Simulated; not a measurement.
# MoSSe/MoSSe (bilayer of trigonal-prismatic sheets): band edges against the vacuum level

How far do hybrids and GW move each band edge of MoSSe/MoSSe (bilayer of trigonal-prismatic sheets) on an absolute scale?

Program: an electronic-structure code. Level of theory: density functionals and G0W0, plane waves, PAW, Coulomb interaction cut off across the vacuum. Results are calculated unless marked as measured.

## 1. Set-up

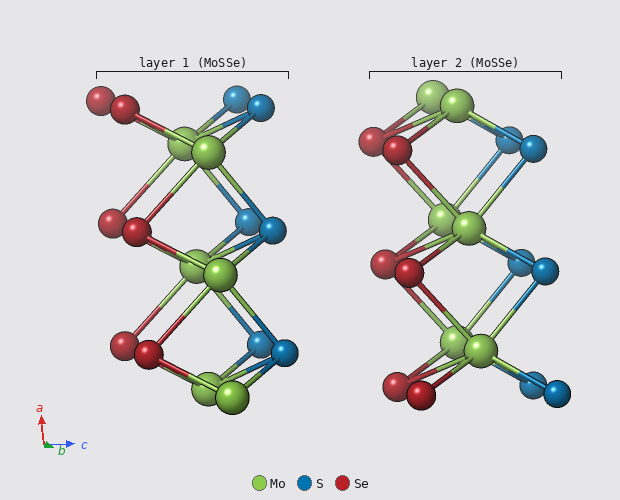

The starting structure, seen from the side, with the c axis across the page (molybdenum green, sulfur blue, selenium red). 3×2×1 cells are drawn.

The cell holds 6 atoms: 2 Mo, 2 S and 2 Se. Cell: a = 3.214 Å, b = 3.214 Å, c = 42.100 Å, α = 90.0°, β = 90.0°, γ = 120.0°. Regions: layer 1 (MoSSe), 3 atoms (1 Mo, 1 S and 1 Se); layer 2 (MoSSe), 3 atoms (1 Mo, 1 S and 1 Se). Vacuum lies along c.

The structure was relaxed with PBE-D3(BJ). The runs that relaxed it are not among those shown. The Coulomb interaction is cut off across the vacuum.

## 2. PBE, 9×9×1 mesh

Levels along a band path, at the cheap level, show where the edges lie and whether the meshes to come will hold them.

This step: DFT, PBE, plane waves, PAW; PAW set soft_1.

File input.yaml:

```yaml
crystal:
  lattice:
    - [3.2141759517, 0.0, 0.0]
    - [-1.6070879759, 2.7835580264, 0.0]
    - [0.0, 0.0, 42.1]
  atoms:
    - { symbol: Mo, position: [0.3333333333, 0.6666666667, 0.4283084347] }
    - { symbol: S, position: [0.6666666667, 0.3333333333, 0.4647256237] }
    - { symbol: Se, position: [0.6666666667, 0.3333333333, 0.3877092541] }
    - { symbol: Mo, position: [0.6666666667, 0.3333333333, 0.5758482621] }
    - { symbol: S, position: [0.3333333333, 0.6666666667, 0.6122907459] }
    - { symbol: Se, position: [0.3333333333, 0.6666666667, 0.5352628189] }
  periodic: [true, true, false]
kpoints:
  mp_grid: { grid: [9, 9, 1] }
  band_path:
    path:
      - [0, 0, 0]
      - [0.5, 0, 0]
      - [0.3333333333333, 0.3333333333333, 0]
      - [0, 0, 0]
    npoints: 10
hamiltonian:
  xc: pbe
  pseudopotentials: { kind: paw, paw: { folder: soft_1 } }
scf:
  occupations: { method: fermi_dirac, width: 0.02 }
  n_extra_bands: 6
output:
  eigenvalues: true
  write_density: true
  write_potential: true
  elf: true
  volumetric_format: npy
```

Started as:

```
dft run input.yaml --threads 4 --pin off --max-ram 17510MiB --backend cpu --events-out ev --progress --plain --runs-dir out
```

Numbers of over 12 decimals in the logs are rounded to 6 here.

What it wrote:

```text
scf.n_extra_bands = 6 over 36 filled bands (N_el = 72.0): the run solves 42 bands
Engine: dft, x86_64-unknown-linux-gnu
Pseudopotentials: kind: paw
Pseudopotential: Mo, paw, valence charge 14, recommended cutoff 420 eV (normal), soft_1/Mo.paw
Pseudopotential: S, paw, valence charge 6, recommended cutoff 420 eV (normal), soft_1/S.paw
Pseudopotential: Se, paw, valence charge 16, recommended cutoff 420 eV (normal), soft_1/Se.paw
Functional definition: PBE
  parameter kappa = 0.804
  parameter beta = 0.066725
  exchange = pbe_x(kappa = kappa, mu = beta*pi^2/3)
  correlation = pbe_c(beta = beta)
Crystal: 6 atoms, lattice volume = 376.662 Å³
Basis set: ecut = 420 eV, 7473 PW (Γ)
Bands: 42, of which v1, the nominal top of the filled ones, is band 36 counted from 1 (35 counted from 0)
Symmetry: 6 space group operations
Space group: P3m1 (ITA 156), of the structure as read, at distance tolerance 7.2e-5 Å
k-points: 12 of 81 (time reversal used)
Non-local potential: Mo, projectors of the file, l = 0: 3, l = 1: 2, l = 2: 2, l = 3: 1
Non-local potential: S, projectors of the file, l = 0: 2, l = 1: 2, l = 2: 1
Non-local potential: Se, projectors of the file, l = 0: 2, l = 1: 2, l = 2: 3, l = 3: 1
PAW form: soft (Blöchl's): semilocal exchange-correlation on the pseudo side does not see the compensation charge
PAW one-centre angular grid: Mo, 590 points (default); XC on 64 Gauss nodes
PAW one-centre angular grid: S, 110 points (default); XC on 64 Gauss nodes
PAW one-centre angular grid: Se, 590 points (default); XC on 64 Gauss nodes
Initial density: superposition of atomic densities (neutral atoms: chi_scale 0, normalization atom)
Initial wavefunctions: pseudopotential atomic-orbital guess
Functional: x = pbe(κ = 0.804, μ = 0.219515), c = pbe(β = 0.066725)
SCF iter   1: F=—  HF=-22661.420186 eV  |F-HF|=—  |Δ(HF+E_count)|=         —  Δρ=4.30e-2  dr2=1.09e1  ethr=3.10e-3  ⟨swp⟩=15.8  Hψ=3330  notcnv=0
preconditioner: auto → Resta (q_TF=auto, 2.071 Å⁻¹)  ε∞=2.9  [insulator: Δε(μ)=1.226 eV  Ē_g=8.349 eV  σ=0.020 eV  W_gap=1.00  n_scr=26 (ndim 8)  ℏωp=11.5 eV  f_vac=0.687  D(μ)=0.00/eV (n_scr^D=0)  ε∞_Penn≈2.9  vacuum switching on, ρ_ref=5.1e-3 e/Å³]
SCF iter   2: F=—  HF=-22660.088114 eV  |F-HF|=—  |Δ(HF+E_count)|=    1.33e0  Δρ=2.63e-2  dr2=8.81e0  ethr=3.10e-3  ⟨swp⟩=4.9  Hψ=1421  notcnv=0  defer=18
preconditioner: auto → LDOS  [insulator: Δε(μ)=0.080 eV  Ē_g=7.271 eV  σ=0.020 eV  W_gap=0.67  n_scr=26 (ndim 8)  ℏωp=11.5 eV  f_vac=0.688  D(μ)=1.08/eV (n_scr^D=8)  ε∞_Penn≈3.5  β→1.0]
SCF iter   3: F=—  HF=-22659.371574 eV  |F-HF|=—  |Δ(HF+E_count)|=   7.17e-1  Δρ=1.30e-2  dr2=2.93e0  ethr=3.10e-3  ⟨swp⟩=4.8  Hψ=1152  notcnv=0  defer=15
SCF iter   4: F=—  HF=-22659.105849 eV  |F-HF|=—  |Δ(HF+E_count)|=   2.66e-1  Δρ=6.45e-3  dr2=1.14e0  ethr=3.10e-3  ⟨swp⟩=4.1  Hψ=985  notcnv=0  defer=14
SCF iter   5: F=—  HF=-22658.999183 eV  |F-HF|=—  |Δ(HF+E_count)|=   1.07e-1  Δρ=2.97e-3  dr2=1.16e-1  ethr=1.58e-3  ⟨swp⟩=4.1  Hψ=936  notcnv=0  defer=15
SCF iter   6: F=—  HF=-22658.999976 eV  |F-HF|=—  |Δ(HF+E_count)|=   7.93e-4  Δρ=1.84e-3  dr2=8.82e-2  ethr=1.61e-4  ⟨swp⟩=4.2  Hψ=928  notcnv=0  defer=16
SCF iter   7: F=—  HF=-22658.992416 eV  |F-HF|=—  |Δ(HF+E_count)|=   7.56e-3  Δρ=5.18e-4  dr2=5.76e-3  ethr=1.22e-4  ⟨swp⟩=2.8  Hψ=673  notcnv=0  defer=16
SCF iter   8: F=—  HF=-22658.992528 eV  |F-HF|=—  |Δ(HF+E_count)|=   1.12e-4  Δρ=2.50e-4  dr2=2.58e-4  ethr=8.01e-6  ⟨swp⟩=3.6  Hψ=1010  notcnv=0  defer=15
SCF iter   9: F=—  HF=-22658.992601 eV  |F-HF|=—  |Δ(HF+E_count)|=   7.31e-5  Δρ=1.69e-4  dr2=3.65e-4  ethr=3.58e-7  ⟨swp⟩=3.0  Hψ=1094  notcnv=0  defer=15
SCF iter  10: F=—  HF=-22658.992584 eV  |F-HF|=—  |Δ(HF+E_count)|=   1.75e-5  Δρ=7.44e-5  dr2=8.28e-5  ethr=3.58e-7  ⟨swp⟩=2.8  Hψ=795  notcnv=0  defer=15
SCF iter  11: F=—  HF=-22658.992571 eV  |F-HF|=—  |Δ(HF+E_count)|=   1.30e-5  Δρ=1.89e-5  dr2=1.95e-6  ethr=1.15e-7  ⟨swp⟩=2.9  Hψ=813  notcnv=0  defer=15
SCF iter  12: F=—  HF=-22658.992571 eV  |F-HF|=—  |Δ(HF+E_count)|=   2.34e-7  Δρ=6.06e-6  dr2=1.32e-7  ethr=2.71e-9  ⟨swp⟩=3.7  Hψ=1065  notcnv=0  defer=15
SCF iter  13: F=—  HF=-22658.992571 eV  |F-HF|=—  |Δ(HF+E_count)|=   7.70e-8  Δρ=2.72e-6  dr2=1.63e-7  ethr=1.39e-10  ⟨swp⟩=17.0  Hψ=2051  notcnv=0
SCF iter  14: F=—  HF=-22658.992571 eV  |F-HF|=—  |Δ(HF+E_count)|=  1.86e-10  Δρ=1.93e-6  dr2=1.08e-7  ethr=1.83e-10  ⟨swp⟩=2.7  Hψ=669  notcnv=0
SCF iter  15: F=-22658.992571 eV  HF=-22658.992571 eV  |F-HF|=1.46e-8  |Δ(HF+E_count)|=   9.16e-9  Δρ=1.08e-6  dr2=1.63e-8  ethr=1.39e-10  ⟨swp⟩=2.9  Hψ=940  notcnv=0
SCF 1 converged in 15 iterations: F = -22658.992571 eV  dr2 = 1.63e-8
[...]
NSCF: frozen V_eff on 31 k-points
WARN: The output density's exchange-correlation potential varies sharply where the density is thin. Do not read a vacuum level from v_tot or v_xc, or from such a field of the output density. On a cell that repeats whose density bears no net charge and no dipole along the vacuum's axis use v_es (v_loc + v_h of the components); under efield.dipole_correction with no amplitude use v_es + v_field, which holds any externa [...]
SCF converged after 15 iterations
Free energy (F): -22658.992571 eV
Harris-Foulkes:  -22658.992571 eV  (|F-HF|=1.46e-8)
Internal energy: -22658.992571 eV  (E = F + TS)
E sigma→0 (E₀):  -22658.992571 eV
Fermi energy:    -4.709734 eV
--- Per-component energies (eV) ---
  E_band       = -2194.196051
  E_kinetic    = 1279.732116
  E_local      = -357213.883541  (includes V_loc(G=0)·N_el)
  E_nonlocal   = -343.194281
  E_hartree    = 177792.495396
  E_xc         = -702.109488
  E_vxc        = -787.895059  (∫ρ·V_xc dr)
  E_paw        = -11900.362867  (= ΣΔE_a)
  E_vpaw       = -713.942283  (= ΣTr[D̂ρ^β])
  E_aug_tail   = -0.000641  (compensation charges beyond the density's cutoff)
  E_ewald      = 168428.330734
  E_smearing   = -0.000000  (= −TS)
  E_closure    = -0.000000  (closes the sum)
  Σ components = -22658.992571   (vs F -22658.992571, Δ=0.00e0)
--- Band table (eV; the first three rows and the last of 12) ---
  k-point 0: bands = [... 32 lower, -6.4422, -6.4422, -5.7636, -5.1388, -3.0794, -3.0794, -2.7202, -2.7202, ... 2 higher]
  k-point 1: bands = [... 32 lower, -6.6693, -6.4800, -5.7595, -5.3573, -3.3961, -3.1960, -3.0531, -2.7163, ... 2 higher]
  k-point 2: bands = [... 32 lower, -6.7752, -6.7067, -6.3549, -5.8543, -3.9840, -3.4712, -3.3850, -2.8816, ... 2 higher]
  k-point 11: bands = [... 32 lower, -7.9258, -7.4354, -5.9520, -5.3112, -4.2611, -3.6187, -3.2704, -2.5695, ... 2 higher]
```

The job ended after 11 s (4 threads of Intel Xeon Platinum 8375C at 2.90GHz (Ice Lake), shared host; peak memory 0.89 GiB; 43 s of CPU time).

This step gave:

* filled bands: 36
* gap: 0.8709 eV
* valence top at: Γ
* conduction bottom at: k = (0.167, 0.167, 0.000)
* least direct gap: 1.050 eV
* cell height: 42.1 Å
* thickness between outer atoms: 9.455 Å
* ionisation potential (top face): 5.840 eV
* electron affinity (top face): 4.969 eV

The gap is indirect, with the least direct gap 0.18 eV higher.

The planar mean of the electrostatic potential energy oscillates, so the rows of the table below give means over windows of 2 Å about each position, cut where the curve ends. Its maxima inside the range that stand out by 2 % of the span (Å: eV): -2.2: -12.5, 0.0: -1.12, 4.1: -11.7. Its minima: -3.1: -23.1, -1.6: -14.1, 3.2: -22.6, 4.5: -13.5.

Table of planar mean of the electrostatic potential energy by height above the sheet's middle; means over each step:

```csv
height above the sheet's middle (Å),planar mean of the electrostatic potential energy (eV)
-10,-0.701
-8,-0.712
-6,-3.62
-4,-13.6
-2,-15.1
0,-3.76
2,-11.6
4,-15.7
6,-2.23
8,0.694
10,0.701
```

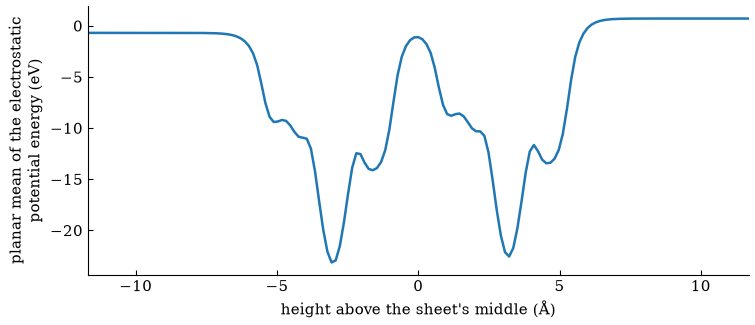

Planar mean of the electrostatic potential energy, plotted against height above the sheet's middle.

## 3. HSE06, 6×6×1 mesh

The screened hybrid is the usual rung above semilocal functionals: a quarter of exact exchange, cut off beyond a few ångström.

This step: DFT, HSE06, plane waves, PAW; PAW set soft_1.

Edit input.yaml of step 2 so:

```diff
@@ -14,15 +14,15 @@
 kpoints:
-  mp_grid: { grid: [9, 9, 1] }
+  mp_grid: { grid: [6, 6, 1] }
   band_path:
     path:
-      - [0, 0, 0]
-      - [0.5, 0, 0]
-      - [0.3333333333333, 0.3333333333333, 0]
-      - [0, 0, 0]
-    npoints: 10
+      - [0.0, 0.0, 0.0]
+      - [0.5, 0.0, 0.0]
+      - [0.3333333333, 0.3333333333, 0.0]
+      - [0.1666666667, 0.1666666667, 0.0]
+    npoints: 1
 hamiltonian:
-  xc: pbe
+  xc: hse06
   pseudopotentials: { kind: paw, paw: { folder: soft_1 } }
 scf:
-  occupations: { method: fermi_dirac, width: 0.02 }
+  occupations: { method: fixed }
   n_extra_bands: 6
@@ -30,5 +30 @@
   eigenvalues: true
-  write_density: true
-  write_potential: true
-  elf: true
-  volumetric_format: npy
```

What it wrote:

```text
[...]
davidson cushion auto → on  (no smearing: the cushion is to keep the highest requested band from converging to the state above it; pin scf.eigensolver.cushion to override)
Crystal: 6 atoms, lattice volume = 376.662 Å³
Basis set: ecut = 420 eV, 7473 PW (Γ)
Bands: 42, of which v1, the nominal top of the filled ones, is band 36 counted from 1 (35 counted from 0)
Symmetry: 6 space group operations
[...]
k-points: 7 of 36 (time reversal used)
[...]
iter 1 solved again at ethr=1.51e-2 eV; its pass at ethr=1.00e-1 eV (dr2=1.09e1 eV) is discarded
[...]
SCF iter  10: F=—  HF=-22658.994901 eV  |F-HF|=—  |Δ(HF+E_count)|=   7.42e-2  Δρ=1.06e-3  dr2=3.41e-3  ethr=5.77e-6  ⟨swp⟩=4.9  Hψ=1581  notcnv=0
[...]
NSCF: frozen V_eff on 4 k-points
hybrid SCF converged: 2 outer / 14 inner (+13 warm-up), last move |dexx| = 8.08e-6 eV, tail = 1.13e-7 eV
Stability not checked: this state was not tested for a lower state beside it, because the functional holds exact exchange (a hybrid, or Hartree-Fock), whose exchange loop this test does not read (fock_operator; see scf.lower_state_search)
Free energy (F): -22666.956718 eV
Frozen-core exchange: fock
[...]
Internal energy: -22666.956718 eV  (E = F + TS)
E sigma→0 (E₀):  -22666.956718 eV
Fermi energy:    -5.559075 eV
[...]
--- Band table (eV; the first three rows and the last of 7) ---
  k-point 0: bands = [... 32 lower, -6.9790, -6.9790, -6.2744, -5.5591, -2.8245, -2.8245, -2.4740, -2.4740, ... 2 higher]
  k-point 1: bands = [... 32 lower, -7.4210, -7.1466, -6.5378, -6.0697, -3.6013, -3.0761, -3.0584, -2.6405, ... 2 higher]
  k-point 2: bands = [... 32 lower, -7.6470, -7.4272, -6.9319, -6.7947, -3.7220, -3.6065, -2.9455, -2.8846, ... 2 higher]
  k-point 6: bands = [... 32 lower, -8.7250, -8.1956, -6.4047, -5.6898, -4.2419, -3.5251, -3.0189, -2.2678, ... 2 higher]
  the weakly bound empty levels are not read free of the cell's end (exact_exchange)
```

It took 2.8 min on 4 threads; peak memory 5.9 GiB; 10 min of CPU time.

This step gave:

```yaml
gap: 1.317 eV
valence_top_at: Γ
conduction_bottom_at: K
least_direct_gap: 1.448 eV
cell_height: 42.1 Å
thickness_between_outer_atoms: 9.455 Å
ionisation_potential_top_face: 6.311 eV
electron_affinity_top_face: 4.993 eV
exact_exchange_fraction: 0.25
```

The gap stands +0.45 eV against PBE, and the conduction bottom moves to (0.333, 0.333, 0.000).

## 4. G0W0@PBE, 260 bands, 6×6×1 mesh

G0W0 replaces the xc potential by the self-energy, built once from these orbitals. Only a window of levels is corrected, while the sums run over the empty bands that the input names. This step takes PAW set soft_1 files.

This step: G0W0 on PBE, plane waves, PAW; PAW set soft_1.

Edit input.yaml of step 3 so:

```diff
@@ -15,11 +15,4 @@
   mp_grid: { grid: [6, 6, 1] }
-  band_path:
-    path:
-      - [0.0, 0.0, 0.0]
-      - [0.5, 0.0, 0.0]
-      - [0.3333333333, 0.3333333333, 0.0]
-      - [0.1666666667, 0.1666666667, 0.0]
-    npoints: 1
 hamiltonian:
-  xc: hse06
+  xc: pbe
   pseudopotentials: { kind: paw, paw: { folder: soft_1 } }
@@ -27,4 +20,7 @@
   occupations: { method: fixed }
-  n_extra_bands: 6
-output:
-  eigenvalues: true
+gw:
+  n_empty_bands: 224
+  ecut_chi: 41
+  qp_bands: [v2, c2]
+  qp_kpoints: band_edges
+  screening: { model: contour_deformation }
```

What it wrote:

```text
[...]
Crystal: 6 atoms, lattice volume = 376.662 Å³
Basis set: ecut = 420 eV, 7473 PW (Γ)
Bands: 44, of which v1, the nominal top of the filled ones, is band 36 counted from 1 (35 counted from 0)
Symmetry: 6 space group operations
[...]
k-points: 7 of 36 (time reversal used)
[...]
1    38     -3.3196   -14.0028    -3.7348   -18.6646  0.7363    -2.3647    -2.3925  root
[...]
6    35     -5.9487   -19.0676     0.8668   -18.6192  0.7295    -5.5333    -5.5303  root
     6    36     -5.3108   -19.0386     0.8459   -18.6215  0.7298    -4.8850    -4.8819  root
     6    37     -4.2594   -16.0327    -3.4120   -20.4644  0.7259    -3.2095    -3.2395  root
     6    38     -3.6197   -16.0306    -3.4206   -20.4767  0.7251    -2.5616    -2.5942  root
[key lines of the parts left out:]
SCF converged after 12 iterations
Free energy (F): -22658.991996 eV
Fermi energy:    -5.139355 eV
```

Wall time 95 s (4 threads); peak memory 2.5 GiB.

This step gave:

- bands summed: 260
- plane waves in the screening matrix: 229
- G0W0 gap on the mesh: 1.295 eV
- k of the valence top: 0, 0, 0
- k of the conduction bottom: 0.1667, 0.1667, 0
- starting gap on the mesh: 0.8739 eV
- least direct G0W0 gap on the computed points: 1.642 eV

The gap on the mesh goes from 0.87 eV to 1.29 eV, a correction of +0.42 eV. Between the two edge states, bare exchange in place of the xc potential would open the gap by 4.81 eV, and correlation takes back 4.39 eV.

## 5. G0W0@PBE, 591 bands, 6×6×1 mesh

Bands and screening cutoff are moved together, since each hides the error of the other.

Edit input.yaml of step 4 so:

```diff
@@ -20,5 +20,6 @@
   occupations: { method: fixed }
+  convergence: { dr2_threshold: 1.0e-10 }
 gw:
-  n_empty_bands: 224
-  ecut_chi: 41
+  n_empty_bands: 555
+  ecut_chi: 75.0
   qp_bands: [v2, c2]
```

What it wrote:

```text
[...]
Crystal: 6 atoms, lattice volume = 376.662 Å³
Basis set: ecut = 420 eV, 7473 PW (Γ)
Bands: 44, of which v1, the nominal top of the filled ones, is band 36 counted from 1 (35 counted from 0)
Symmetry: 6 space group operations
[...]
k-points: 7 of 36 (time reversal used)
[...]
2    38     -3.7487   -15.3637    -4.0126   -20.0358  0.7154    -3.0753    -3.0892  root *
[...]
6    35     -5.9483   -19.0676     0.5515   -18.6193  0.7231    -5.8453    -5.8450  root
     6    36     -5.3105   -19.0386     0.5263   -18.6215  0.7231    -5.2015    -5.2013  root
     6    37     -4.2590   -16.0327    -3.7548   -20.4645  0.7179    -3.5692    -3.5820  root
     6    38     -3.6195   -16.0306    -3.7641   -20.4767  0.7171    -2.9247    -2.9374  root
[key lines of the parts left out:]
SCF converged after 17 iterations
Free energy (F): -22658.991996 eV
Fermi energy:    -5.139091 eV
```

The job ended after 9 min (4 threads; peak memory 7 GiB; 32 min of CPU time).

This step gave:

| Item | Value |
| --- | --- |
| bands summed | 591 |
| plane waves in the screening matrix | 539 |
| G0W0 gap on the mesh | 1.341 eV |
| k of the valence top | 0, 0, 0 |
| k of the conduction bottom | 0.1667, 0.1667, 0 |
| starting gap on the mesh | 0.8740 eV |
| least direct G0W0 gap on the computed points | 1.619 eV |

Against the run with 6×6×1 mesh, 224 empty bands, screening to 41 eV, PAW set soft_1 files, the gap moves by +0.05 eV.

## 6. Edges on one scale

Energies in eV below the vacuum level of the top face. Times are wall times on 4 threads of Intel Xeon Platinum 8375C at 2.90GHz (Ice Lake), shared host, good to a factor of about two.

```csv
level,mesh,ionisation potential,electron affinity,difference,time
PBE,9×9×1,5.84,4.97,0.87,11 s
HSE06,6×6×1,6.31,4.99,1.32,2.8 min
"G0W0@PBE, 260 bands",6×6×1,5.44,4.15,1.29,95 s
"G0W0@PBE, 591 bands",6×6×1,5.78,4.44,1.34,9 min
```

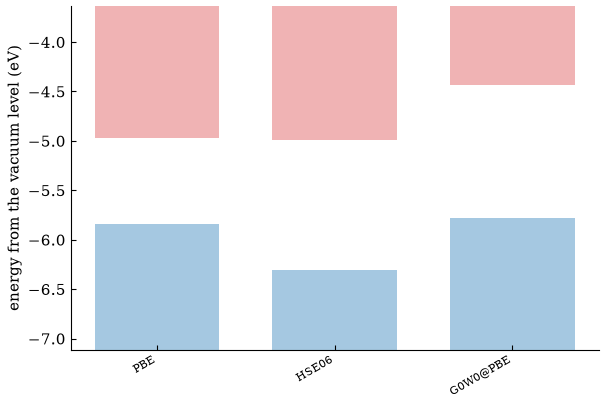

Valence (lower) and conduction (upper) bands against the vacuum level.

## 7. What came out

```
PBE                                           : IP 5.84 eV, EA 4.97 eV
HSE06                                         : IP 6.31 eV, EA 4.99 eV
G0W0@PBE, 591 bands (short of the band limit) : IP 5.78 eV, EA 4.44 eV
estimated G0W0 limit                          : IP 6.04 eV, EA 4.67 eV
known limits                                  : not at the basis limit; coarse mesh for a sheet; no spin-orbit coupling
```

In words: From 260 to 591 bands the ionisation potential grows by +0.34 eV while the gap changes by +0.05 eV. A line in one over the bands estimates limits of 6.04 eV and 4.67 eV. Against PBE, G0W0 at that limit moves the valence edge by −0.20 eV and the conduction edge by +0.30 eV. The sheet has a dipole: the vacuum levels of its two faces differ (by 1.40 eV in one of the runs), so the bottom face's values shift. Absolute G0W0 levels, the valence edge above all, usually converge more slowly with bands than the gap, and all values hold for this one mesh. The mesh in the plane is coarse for a sheet; gap and any exciton binding can still move on denser ones. The many-body steps are scalar-relativistic: spin-orbit coupling is not in them.

[Paths, hosts, dates, memory and timing lines, banners, echoed tables and standing remarks are left out of the program output.]

[Logs are printed without paths, hosts, clocks, repeated set-up lines and the standing remarks that a program may print on its own settings, such as how far it seeks lower states.]

[Runs of the session that timed out or met a known fault of the program may be left out.]

[Cells called generated may have been cut or substituted from an entry of the Crystallography Open Database or the Materials Project.]

[Hosts, paths, dates, database ids (printed as entryN), source tags and the programs' standing remarks are cut or masked in the printed files.]
